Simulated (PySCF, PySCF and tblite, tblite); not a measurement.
# C₇H₆N₂O: conformers and averaged spectra, part 2 of 3

PySCF and tblite. Atoms count from 0.

### 4 Shieldings, conformer 1: mPW1PW91/pcSseg-1 in acetone

The job: settings as JSON, then the geometry in Å.

```
{"job": {"xc": "mPW1PW91", "basis": "pcSseg-1", "solvent": "acetone", "kind": "nmr", "pop": true}, "charge": 0, "multiplicity": 1}
C     -0.071533    -0.170455     1.485646
C     -0.791845    -0.353218     0.186024
C     -0.210532     0.253407    -1.011500
C      0.863386     0.987621    -1.005252
C      1.953509     1.702373    -0.981169
C      3.229592     1.119325    -1.140835
N      4.271039     0.657633    -1.257172
N     -1.850578    -1.023316     0.044641
C     -2.718592    -1.681041     0.828862
O     -3.617315    -1.201128     1.468877
H      0.931290    -0.590760     1.418282
H     -0.615033    -0.651886     2.294760
H      0.024631     0.892257     1.702752
H     -0.741995     0.070601    -1.936105
H      1.938395     2.776473    -0.842961
H     -2.602019    -2.778945     0.695071
```

The program printed:

```text
coarse grid: 14536 points
cycle   1  E = -454.6039118292  dE =  1.838e+00  |g| = 8.840e-01  |ddm| = 4.027e+00
cycle   2  E = -454.1823528212  dE =  4.216e-01  |g| = 1.693e+00  |ddm| = 1.893e+00
cycle   3  E = -454.7557681089  dE = -5.734e-01  |g| = 1.678e-01  |ddm| = 1.338e+00
cycle   4  E = -454.7601584517  dE = -4.390e-03  |g| = 9.832e-02  |ddm| = 1.809e-01
cycle   5  E = -454.7619240016  dE = -1.766e-03  |g| = 2.991e-02  |ddm| = 8.156e-02
cycle   6  E = -454.7621282798  dE = -2.043e-04  |g| = 6.944e-03  |ddm| = 2.753e-02
cycle   7  E = -454.7621373859  dE = -9.106e-06  |g| = 3.468e-03  |ddm| = 7.239e-03
cycle   8  E = -454.7621397783  dE = -2.392e-06  |g| = 1.159e-03  |ddm| = 2.789e-03
final grid: 143880 points
cycle   9  E = -454.8330455391  dE = -2.522e-05  |g| = 8.416e-03  |ddm| = 3.981e-02
cycle  10  E = -454.8330149301  dE =  3.061e-05  |g| = 1.531e-02  |ddm| = 1.561e-02
cycle  11  E = -454.8330593209  dE = -4.439e-05  |g| = 1.700e-03  |ddm| = 1.036e-02
cycle  12  E = -454.8330599773  dE = -6.564e-07  |g| = 4.213e-04  |ddm| = 1.446e-03
cycle  13  E = -454.8330600114  dE = -3.409e-08  |g| = 1.437e-04  |ddm| = 4.103e-04
cycle  14  E = -454.8330600151  dE = -3.669e-09  |g| = 6.013e-05  |ddm| = 1.333e-04
cycle  15  E = -454.8330600158  dE = -7.474e-10  |g| = 2.180e-05  |ddm| = 4.560e-05
converged SCF energy = -454.8330600158

GIAO shielding tensors (ppm)
atom      isotropic    diamagn.    paramagn.     s11        s22        s33       span
  0 C      160.260     251.035     -90.775    144.199    150.079    186.502     42.302
  1 C       22.394     258.240    -235.847    -55.865    -11.176    134.221    190.086
  2 C       79.628     255.869    -176.240      2.720    101.777    134.388    131.667
  3 C      -56.442     263.263    -319.705    -80.823    -49.536    -38.966     41.857
  4 C      109.855     258.233    -148.378     31.321    133.575    164.669    133.347
  5 C       66.591     260.911    -194.320    -47.337    -45.019    292.131    339.468
  6 N      -35.907     341.436    -377.343   -180.658   -171.206    244.142    424.800
  7 N     -127.118     334.678    -461.797   -346.621    -97.649     62.916    409.537
  8 C       15.365     245.520    -230.155    -72.324     28.789     89.631    161.955
  9 O     -116.981     398.385    -515.367   -505.020   -181.990    336.065    841.086
 10 H       29.135      31.693      -2.559     25.475     28.474     33.455      7.980
 11 H       29.576      30.883      -1.307     25.376     29.034     34.317      8.941
 12 H       29.221      31.094      -1.872     25.498     28.578     33.588      8.090
 13 H       25.016      30.904      -5.888     22.756     25.337     26.956      4.199
 14 H       25.533      26.541      -1.007     22.257     26.189     28.153      5.895
 15 H       22.308      26.348      -4.040     19.961     22.525     24.439      4.478
```

Wall time 33 s (1 thread of Arm Neoverse V1, shared host); peak memory 0.97 GiB.

This run: HOMO -7.70 eV, LUMO -2.01 eV; dipole 1.97 D.

### 5 Single-point energy, conformer 1: B3LYP/def2-SVP in acetone

Changed since step 4:

```diff
@@ -1,2 +1,2 @@
-{"job": {"xc": "mPW1PW91", "basis": "pcSseg-1", "solvent": "acetone", "kind": "nmr", "pop": true}, "charge": 0, "multiplicity": 1}
+{"job": {"xc": "B3LYP", "basis": "def2-SVP", "solvent": "acetone", "kind": "sp"}, "charge": 0, "multiplicity": 1}
 C     -0.071533    -0.170455     1.485646
```

The program printed:

```text
coarse grid: 14536 points
cycle   1  E = -454.3989891256  dE =  1.723e+00  |g| = 9.214e-01  |ddm| = 4.879e+00
cycle   2  E = -453.7359003307  dE =  6.631e-01  |g| = 1.968e+00  |ddm| = 2.660e+00
cycle   3  E = -454.5638403413  dE = -8.279e-01  |g| = 2.248e-01  |ddm| = 2.051e+00
cycle   4  E = -454.5724080834  dE = -8.568e-03  |g| = 1.322e-01  |ddm| = 3.080e-01
cycle   5  E = -454.5754839605  dE = -3.076e-03  |g| = 5.243e-02  |ddm| = 1.350e-01
cycle   6  E = -454.5761369070  dE = -6.529e-04  |g| = 1.358e-02  |ddm| = 5.445e-02
cycle   7  E = -454.5761727324  dE = -3.583e-05  |g| = 5.468e-03  |ddm| = 1.348e-02
cycle   8  E = -454.5761786947  dE = -5.962e-06  |g| = 1.896e-03  |ddm| = 4.964e-03
final grid: 143880 points
cycle   9  E = -454.6635546155  dE = -3.175e-05  |g| = 6.794e-03  |ddm| = 3.338e-02
cycle  10  E = -454.6635328596  dE =  2.176e-05  |g| = 1.220e-02  |ddm| = 1.679e-02
cycle  11  E = -454.6635648370  dE = -3.198e-05  |g| = 2.024e-03  |ddm| = 1.118e-02
cycle  12  E = -454.6635657658  dE = -9.288e-07  |g| = 4.142e-04  |ddm| = 1.893e-03
cycle  13  E = -454.6635658023  dE = -3.649e-08  |g| = 1.297e-04  |ddm| = 4.643e-04
cycle  14  E = -454.6635658054  dE = -3.147e-09  |g| = 5.491e-05  |ddm| = 1.440e-04
cycle  15  E = -454.6635658061  dE = -6.444e-10  |g| = 2.027e-05  |ddm| = 5.218e-05
converged SCF energy = -454.6635658061
```

It took 13 s on 1 thread of Arm Neoverse V1, shared host; peak memory 0.66 GiB.

In short: HOMO -7.18 eV, LUMO -2.01 eV; dipole 2.00 D.

### 6 Shieldings, conformer 2: mPW1PW91/pcSseg-1 in acetone

The job: settings as JSON, then the geometry in Å.

```
{"job": {"xc": "mPW1PW91", "basis": "pcSseg-1", "solvent": "acetone", "kind": "nmr", "pop": false}, "charge": 0, "multiplicity": 1}
C     -1.015013    -0.290873    -0.903144
C     -0.601804     0.569082     0.250334
C      0.795842     0.519982     0.678863
C      1.715257    -0.185506     0.087746
C      2.621666    -0.909436    -0.507222
C      2.873677    -2.249033    -0.138287
N      3.084281    -3.339898     0.138747
N     -1.372037     1.357261     0.863253
C     -2.673792     1.684016     0.839334
O     -3.577846     1.090753     1.365906
H     -0.483314     0.012728    -1.804152
H     -2.086284    -0.213788    -1.071545
H     -0.757735    -1.328140    -0.694942
H      1.042273     1.121903     1.543539
H      3.233732    -0.520741    -1.312042
H     -2.806501     2.690636     0.383857
```

The program printed:

```text
coarse grid: 14536 points
cycle   1  E = -454.6042665436  dE =  1.838e+00  |g| = 8.834e-01  |ddm| = 4.027e+00
cycle   2  E = -454.1854485905  dE =  4.188e-01  |g| = 1.689e+00  |ddm| = 1.905e+00
cycle   3  E = -454.7559547573  dE = -5.705e-01  |g| = 1.675e-01  |ddm| = 1.346e+00
cycle   4  E = -454.7603230143  dE = -4.368e-03  |g| = 9.798e-02  |ddm| = 1.798e-01
cycle   5  E = -454.7620793023  dE = -1.756e-03  |g| = 2.966e-02  |ddm| = 8.086e-02
cycle   6  E = -454.7622802247  dE = -2.009e-04  |g| = 6.802e-03  |ddm| = 2.723e-02
cycle   7  E = -454.7622890022  dE = -8.778e-06  |g| = 3.393e-03  |ddm| = 7.132e-03
cycle   8  E = -454.7622912939  dE = -2.292e-06  |g| = 1.143e-03  |ddm| = 2.743e-03
final grid: 143880 points
cycle   9  E = -454.8329800591  dE = -2.532e-05  |g| = 8.660e-03  |ddm| = 4.295e-02
cycle  10  E = -454.8329476089  dE =  3.245e-05  |g| = 1.575e-02  |ddm| = 1.605e-02
cycle  11  E = -454.8329946319  dE = -4.702e-05  |g| = 1.720e-03  |ddm| = 1.066e-02
cycle  12  E = -454.8329953012  dE = -6.693e-07  |g| = 4.288e-04  |ddm| = 1.467e-03
cycle  13  E = -454.8329953372  dE = -3.605e-08  |g| = 1.336e-04  |ddm| = 4.103e-04
cycle  14  E = -454.8329953404  dE = -3.123e-09  |g| = 5.819e-05  |ddm| = 1.207e-04
cycle  15  E = -454.8329953411  dE = -6.947e-10  |g| = 2.108e-05  |ddm| = 4.506e-05
converged SCF energy = -454.8329953411

GIAO shielding tensors (ppm)
atom      isotropic    diamagn.    paramagn.     s11        s22        s33       span
  0 C      160.468     251.327     -90.859    143.134    151.747    186.523     43.389
  1 C       22.448     258.306    -235.858    -55.841    -11.032    134.217    190.059
  2 C       79.691     255.802    -176.111      2.689    101.979    134.404    131.715
  3 C      -56.182     263.097    -319.280    -80.434    -49.575    -38.538     41.896
  4 C      109.981     258.153    -148.172     31.641    133.631    164.671    133.030
  5 C       66.699     260.780    -194.081    -47.208    -44.884    292.189    339.397
  6 N      -36.007     341.419    -377.426   -180.751   -171.201    243.930    424.680
  7 N     -127.186     334.734    -461.920   -348.525    -97.730     64.696    413.221
  8 C       15.329     245.106    -229.777    -72.720     29.259     89.447    162.167
  9 O     -116.901     399.428    -516.330   -503.600   -183.368    336.263    839.863
 10 H       29.149      30.977      -1.828     25.658     28.220     33.568      7.910
 11 H       29.554      31.211      -1.656     25.346     29.051     34.265      8.919
 12 H       29.252      32.244      -2.992     25.359     28.714     33.684      8.326
 13 H       25.024      30.703      -5.679     22.763     25.337     26.973      4.210
 14 H       25.533      26.491      -0.958     22.227     26.214     28.159      5.932
 15 H       22.335      25.817      -3.482     19.954     22.541     24.509      4.555
```

It took 30 s on 1 thread of Arm Neoverse V1, shared host; peak memory 1 GiB.

In short: HOMO -7.71 eV, LUMO -2.01 eV; dipole 6.57 D.

### 7 Single-point energy, conformer 2: B3LYP/def2-SVP in acetone

Changed since step 6:

```diff
@@ -1,2 +1,2 @@
-{"job": {"xc": "mPW1PW91", "basis": "pcSseg-1", "solvent": "acetone", "kind": "nmr", "pop": false}, "charge": 0, "multiplicity": 1}
+{"job": {"xc": "B3LYP", "basis": "def2-SVP", "solvent": "acetone", "kind": "sp"}, "charge": 0, "multiplicity": 1}
 C     -1.015013    -0.290873    -0.903144
```

The program printed:

```text
coarse grid: 14536 points
cycle   1  E = -454.3994611816  dE =  1.723e+00  |g| = 9.207e-01  |ddm| = 4.878e+00
cycle   2  E = -453.7458276200  dE =  6.536e-01  |g| = 1.958e+00  |ddm| = 2.667e+00
cycle   3  E = -454.5643391316  dE = -8.185e-01  |g| = 2.223e-01  |ddm| = 2.054e+00
cycle   4  E = -454.5727122912  dE = -8.373e-03  |g| = 1.306e-01  |ddm| = 3.024e-01
cycle   5  E = -454.5757250291  dE = -3.013e-03  |g| = 5.116e-02  |ddm| = 1.324e-01
cycle   6  E = -454.5763468335  dE = -6.218e-04  |g| = 1.329e-02  |ddm| = 5.326e-02
cycle   7  E = -454.5763811897  dE = -3.436e-05  |g| = 5.378e-03  |ddm| = 1.327e-02
cycle   8  E = -454.5763869623  dE = -5.773e-06  |g| = 1.857e-03  |ddm| = 4.867e-03
final grid: 143880 points
cycle   9  E = -454.6635077110  dE = -3.241e-05  |g| = 7.084e-03  |ddm| = 3.673e-02
cycle  10  E = -454.6634837371  dE =  2.397e-05  |g| = 1.277e-02  |ddm| = 1.773e-02
cycle  11  E = -454.6635188459  dE = -3.511e-05  |g| = 2.034e-03  |ddm| = 1.175e-02
cycle  12  E = -454.6635197778  dE = -9.319e-07  |g| = 4.373e-04  |ddm| = 1.923e-03
cycle  13  E = -454.6635198193  dE = -4.149e-08  |g| = 1.274e-04  |ddm| = 4.797e-04
cycle  14  E = -454.6635198223  dE = -3.015e-09  |g| = 5.416e-05  |ddm| = 1.396e-04
cycle  15  E = -454.6635198229  dE = -6.247e-10  |g| = 2.050e-05  |ddm| = 5.206e-05
converged SCF energy = -454.6635198229
```

Run time: 13 s. Hardware: 1 thread of Arm Neoverse V1, shared host; peak memory 0.66 GiB.

This run: HOMO -7.18 eV, LUMO -2.00 eV; dipole 6.12 D.

### 8 Shieldings, conformer 3: mPW1PW91/pcSseg-1 in acetone

The job: settings as JSON, then the geometry in Å.

```
{"job": {"xc": "mPW1PW91", "basis": "pcSseg-1", "solvent": "acetone", "kind": "nmr", "pop": false}, "charge": 0, "multiplicity": 1}
C     -1.778375    -0.448866    -1.435677
C     -0.749380    -0.046658    -0.424497
C      0.526124     0.431655    -0.962676
C      1.555067     0.734182    -0.223762
C      2.579712     0.994571     0.536236
C      3.542563     0.011128     0.852410
N      4.334446    -0.773637     1.113453
N     -0.910881    -0.128425     0.823000
C     -1.888201    -0.453729     1.680411
O     -2.791571     0.252513     2.046817
H     -2.702996    -0.741866    -0.944566
H     -1.406577    -1.281264    -2.032642
H     -1.979063     0.384976    -2.106843
H      0.584658     0.536254    -2.038175
H      2.751954     1.977669     0.956119
H     -1.675078    -1.439559     2.148982
```

The program printed:

```text
coarse grid: 14536 points
cycle   1  E = -454.6018101618  dE =  1.837e+00  |g| = 8.852e-01  |ddm| = 4.029e+00
cycle   2  E = -454.1839240473  dE =  4.179e-01  |g| = 1.688e+00  |ddm| = 1.892e+00
cycle   3  E = -454.7535589276  dE = -5.696e-01  |g| = 1.731e-01  |ddm| = 1.344e+00
cycle   4  E = -454.7582605301  dE = -4.702e-03  |g| = 1.009e-01  |ddm| = 1.914e-01
cycle   5  E = -454.7601478978  dE = -1.887e-03  |g| = 2.832e-02  |ddm| = 7.989e-02
cycle   6  E = -454.7603307778  dE = -1.829e-04  |g| = 6.207e-03  |ddm| = 2.450e-02
cycle   7  E = -454.7603384804  dE = -7.703e-06  |g| = 2.908e-03  |ddm| = 6.400e-03
final grid: 143880 points
cycle   8  E = -454.8303027580  dE = -2.411e-05  |g| = 7.999e-03  |ddm| = 4.281e-02
cycle   9  E = -454.8302717825  dE =  3.098e-05  |g| = 1.473e-02  |ddm| = 1.595e-02
cycle  10  E = -454.8303166450  dE = -4.486e-05  |g| = 1.667e-03  |ddm| = 1.035e-02
cycle  11  E = -454.8303172480  dE = -6.029e-07  |g| = 4.120e-04  |ddm| = 1.392e-03
cycle  12  E = -454.8303172839  dE = -3.599e-08  |g| = 1.375e-04  |ddm| = 3.685e-04
cycle  13  E = -454.8303172873  dE = -3.380e-09  |g| = 5.960e-05  |ddm| = 1.201e-04
cycle  14  E = -454.8303172880  dE = -6.833e-10  |g| = 1.889e-05  |ddm| = 4.724e-05
converged SCF energy = -454.8303172880

GIAO shielding tensors (ppm)
atom      isotropic    diamagn.    paramagn.     s11        s22        s33       span
  0 C      156.038     250.872     -94.834    137.112    144.767    186.235     49.123
  1 C       22.078     254.846    -232.769    -56.531     -6.539    129.304    185.835
  2 C       82.724     262.162    -179.439      3.447    106.110    138.614    135.167
  3 C      -53.790     260.571    -314.360    -83.539    -40.537    -37.293     46.246
  4 C      110.414     258.341    -147.927     29.223    137.148    164.871    135.648
  5 C       66.775     261.009    -194.235    -47.124    -44.802    292.250    339.374
  6 N      -36.290     341.614    -377.904   -181.018   -171.197    243.346    424.364
  7 N     -115.690     338.524    -454.214   -330.806    -89.674     73.411    404.217
  8 C       14.964     247.537    -232.572    -72.928     27.947     89.873    162.801
  9 O     -115.056     399.123    -514.179   -498.483   -182.031    335.346    833.829
 10 H       29.589      29.749      -0.160     25.485     29.119     34.162      8.677
 11 H       29.098      29.254      -0.155     26.025     27.583     33.687      7.662
 12 H       29.252      28.705       0.547     26.051     27.656     34.050      7.999
 13 H       24.998      30.976      -5.978     22.803     24.322     27.870      5.067
 14 H       25.615      26.617      -1.003     22.329     26.285     28.230      5.901
 15 H       22.326      28.296      -5.971     19.963     22.695     24.320      4.357
```

It took 31 s on 1 thread of Arm Neoverse V1, shared host; peak memory 1.1 GiB.

Key values: HOMO -7.69 eV, LUMO -2.09 eV; dipole 6.17 D.

### 9 Single-point energy, conformer 3: B3LYP/def2-SVP in acetone

Changed since step 8:

```diff
@@ -1,2 +1,2 @@
-{"job": {"xc": "mPW1PW91", "basis": "pcSseg-1", "solvent": "acetone", "kind": "nmr", "pop": false}, "charge": 0, "multiplicity": 1}
+{"job": {"xc": "B3LYP", "basis": "def2-SVP", "solvent": "acetone", "kind": "sp"}, "charge": 0, "multiplicity": 1}
 C     -1.778375    -0.448866    -1.435677
```

The program printed:

```text
coarse grid: 14536 points
cycle   1  E = -454.3974539055  dE =  1.723e+00  |g| = 9.224e-01  |ddm| = 4.901e+00
cycle   2  E = -453.7193723998  dE =  6.781e-01  |g| = 1.981e+00  |ddm| = 2.739e+00
cycle   3  E = -454.5611118176  dE = -8.417e-01  |g| = 2.370e-01  |ddm| = 2.103e+00
cycle   4  E = -454.5707603846  dE = -9.649e-03  |g| = 1.382e-01  |ddm| = 3.609e-01
cycle   5  E = -454.5741860425  dE = -3.426e-03  |g| = 5.209e-02  |ddm| = 1.598e-01
cycle   6  E = -454.5748231305  dE = -6.371e-04  |g| = 1.367e-02  |ddm| = 5.387e-02
cycle   7  E = -454.5748582193  dE = -3.509e-05  |g| = 5.670e-03  |ddm| = 1.329e-02
cycle   8  E = -454.5748645673  dE = -6.348e-06  |g| = 2.006e-03  |ddm| = 5.441e-03
final grid: 143880 points
cycle   9  E = -454.6610809538  dE = -3.070e-05  |g| = 7.142e-03  |ddm| = 3.953e-02
cycle  10  E = -454.6610566250  dE =  2.433e-05  |g| = 1.278e-02  |ddm| = 1.844e-02
cycle  11  E = -454.6610923099  dE = -3.568e-05  |g| = 2.102e-03  |ddm| = 1.211e-02
cycle  12  E = -454.6610933195  dE = -1.010e-06  |g| = 4.194e-04  |ddm| = 1.890e-03
cycle  13  E = -454.6610933566  dE = -3.704e-08  |g| = 1.270e-04  |ddm| = 4.645e-04
cycle  14  E = -454.6610933594  dE = -2.835e-09  |g| = 5.424e-05  |ddm| = 1.358e-04
cycle  15  E = -454.6610933600  dE = -5.962e-10  |g| = 2.154e-05  |ddm| = 5.322e-05
converged SCF energy = -454.6610933600
```

It took 13 s on 1 thread of Arm Neoverse V1, shared host; peak memory 0.66 GiB.

This run: HOMO -7.16 eV, LUMO -2.08 eV; dipole 5.88 D.

### 10 Averages: properties at mPW1PW91/pcSseg-1 in acetone

The job: settings as JSON, then the geometry in Å.

```
{"job": {"study": "conf", "smiles": "C/C(C=C=CC#N)=N\\C=O", "search": {"seed": 8116, "n_embed": 90, "ff_keep": 18, "window": 3.0, "nmax": 5, "temps": [220, 260, 298.15, 340, 380], "t_ref": 298.15, "order": 0.001}, "level": {"nmr": {"xc": "mPW1PW91", "basis": "pcSseg-1", "solvent": "acetone"}, "sp": {"xc": "B3LYP", "basis": "def2-SVP", "solvent": "acetone"}}, "kind": "conf"}, "charge": 0, "multiplicity": 1}
C     -1.015013    -0.290873    -0.903144
C     -0.601804     0.569082     0.250334
C      0.795842     0.519982     0.678863
C      1.715257    -0.185506     0.087746
C      2.621666    -0.909436    -0.507222
C      2.873677    -2.249033    -0.138287
N      3.084281    -3.339898     0.138747
N     -1.372037     1.357261     0.863253
C     -2.673792     1.684016     0.839334
O     -3.577846     1.090753     1.365906
H     -0.483314     0.012728    -1.804152
H     -2.086284    -0.213788    -1.071545
H     -0.757735    -1.328140    -0.694942
H      1.042273     1.121903     1.543539
H      3.233732    -0.520741    -1.312042
H     -2.806501     2.690636     0.383857
```

The program printed:

```text
conformer  sym    E(xTB)   E(DFT)   G(298.15 K)  weight  dipole/D
    1     C1      0.000    0.000    0.012   0.4823    1.999
    2     C1      0.237    0.039    0.000   0.4923    6.123
    3     C1      0.949    1.859    1.758   0.0253    5.879

mean shielding (ppm) by class
class atoms           220 K      260 K   298.15 K      340 K      380 K
  0 C  0            160.327    160.295    160.255    160.206    160.156
  1 C  1             22.418     22.415     22.412     22.409     22.405
  2 C  2             79.685     79.709     79.737     79.773     79.808
  3 C  3            -56.291     -56.27    -56.247    -56.218    -56.188
  4 C  4            109.922    109.926    109.931    109.937    109.943
  5 C  5             66.647     66.648     66.649     66.651     66.653
  6 N  6             -35.96    -35.963    -35.966     -35.97    -35.974
  7 N  7           -127.055   -126.967   -126.862   -126.731   -126.597
  8 C  8             15.344     15.341     15.337     15.333     15.328
  9 O  9           -116.925   -116.911   -116.893   -116.872   -116.849
 10 H  10,11,12      29.314     29.314     29.314     29.314     29.314
 11 H  13             25.02      25.02      25.02      25.02     25.019
 12 H  14            25.534     25.535     25.535     25.536     25.537
 13 H  15            22.322     22.322     22.322     22.322     22.322
```

The search (ETKDG and KDG, MMFF94s, GFN2-xTB) embedded 90 structures, kept 3 distinct ones after the force field and 3 after xTB; 3 were carried on (window 3.0 kcal/mol at the search's own energies). Energies: B3LYP/def2-SVP in acetone with D3(BJ).

Conformer by conformer (298 K):

| no. | group | mirror pair | ΔE xTB | ΔE DFT | ΔG | weight (%) | μ (D) | N7–C1–C2–C3 (°) | C1–N7–C8–O9 (°) | A, B, C (GHz) |
| --- | --- | --- | --- | --- | --- | --- | --- | --- | --- | --- |
| 1 | C1 | yes | 0.00 | 0.00 | 0.01 | 48.2 | 2.00 | 179 | 81 | 5.06, 0.48, 0.47 |
| 2 | C1 | yes | 0.24 | 0.04 | 0.00 | 49.2 | 6.12 | -176 | 82 | 4.21, 0.49, 0.48 |
| 3 | C1 | yes | 0.95 | 1.86 | 1.76 | 2.5 | 5.88 | 3 | -81 | 2.33, 0.63, 0.54 |

Energies in kcal/mol. ΔG holds xTB vibrations and rotation, symmetry numbers and mirror pairs.

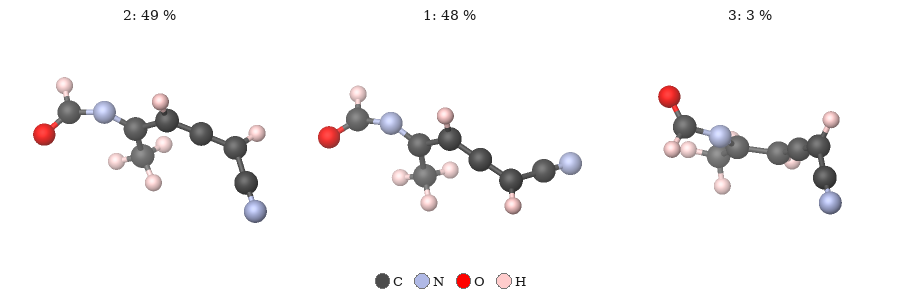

The conformers with their weights.

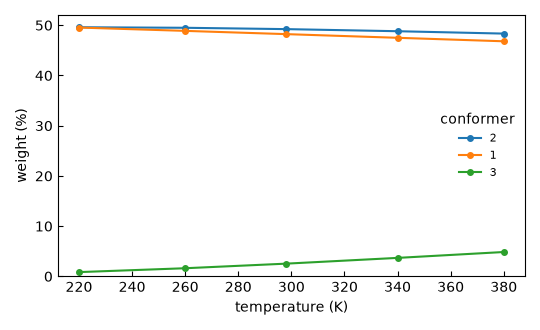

Weights against temperature.

Other ways of weighting, at the same temperature:

| scheme | 2 | 1 | 3 | mean μ (D) |
| --- | --- | --- | --- | --- |
| DFT free energy | 49 | 48 | 3 | 4.13 |
| DFT energy, symmetry counted | 47 | 50 | 2 | 4.04 |
| DFT energy alone | 47 | 50 | 2 | 4.04 |
| xTB energy, symmetry counted | 36 | 53 | 11 | 3.89 |
| xTB free energy | 37 | 51 | 12 | 4.00 |
| lowest conformer only | 100 | 0 | 0 | 6.12 |
| equal weights | 33 | 33 | 33 | 4.67 |
| conformers found from three starts alone | 0 | 95 | 5 | 2.19 |

Shifts against references run at the same level (13C TMS 187.0, 1H TMS 31.74 ppm of shielding), by class of atoms, at 298 K:

| atoms | environment | no. 2 | no. 1 | no. 3 | average |
| --- | --- | --- | --- | --- | --- |
| C3 | central carbon of an allene | 243.1 | 243.4 | 240.7 | 243.2 |
| C8 | amide carbonyl carbon | 171.6 | 171.6 | 172.0 | 171.6 |
| C1 | C=N carbon | 164.5 | 164.6 | 164.9 | 164.5 |
| C5 | nitrile carbon | 120.3 | 120.4 | 120.2 | 120.3 |
| C2 | terminal carbon of a cumulated C=C=C unit | 107.3 | 107.3 | 104.2 | 107.2 |
| C4 | terminal carbon of a cumulated C=C=C unit | 77.0 | 77.1 | 76.5 | 77.0 |
| C0 | methyl carbon | 26.5 | 26.7 | 30.9 | 26.7 |
| H15 | hydrogen on an amide carbonyl carbon | 9.41 | 9.43 | 9.41 | 9.42 |
| H13 | hydrogen on a terminal carbon of a cumulated C=C=C unit | 6.72 | 6.73 | 6.74 | 6.72 |
| H14 | hydrogen on a terminal carbon of a cumulated C=C=C unit | 6.21 | 6.21 | 6.13 | 6.21 |
| H10, H11, H12 | hydrogen on a methyl carbon | 2.42 | 2.43 | 2.43 | 2.43 |
| N7 | imine nitrogen | -127.2 (σ) | -127.1 (σ) | -115.7 (σ) | -126.9 (σ) |
| N6 | nitrile nitrogen | -36.0 (σ) | -35.9 (σ) | -36.3 (σ) | -36.0 (σ) |
| O9 | amide-type carbonyl oxygen | -116.9 (σ) | -117.0 (σ) | -115.1 (σ) | -116.9 (σ) |

Effective distances for nuclear Overhauser effects, ⟨r⁻⁶⟩^(−1/6) over all pairs of two classes (Å): H10···H15 3.78; H10···H13 3.82; H13···H14 3.96.

[end of part 2 of 3]
